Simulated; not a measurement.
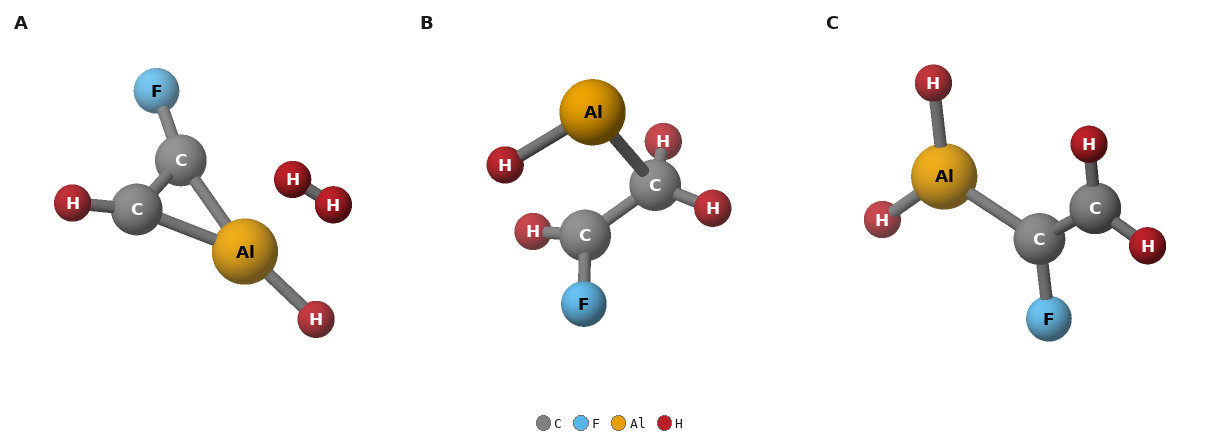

3 stationary structures of one formula. Geometries: PBE-D4/def2-SVP. Electronic energies: PBE-D4/def2-SVP, without zero-point energy. No frequency run is at hand to confirm each as a minimum. Each is one conformer, not always the lowest.

**Which structure is the most stable?**

C is lowest (Cs); B lies 14.4 kcal/mol above it (C1), A lies 40.0 kcal/mol above it (C1).

Cost: 3 timed runs behind this (inputs of 8 atoms) took 8 to 46 s of wall time each, on 2 threads of Arm Neoverse V1. The hosts were shared with other jobs. The program was a development build.
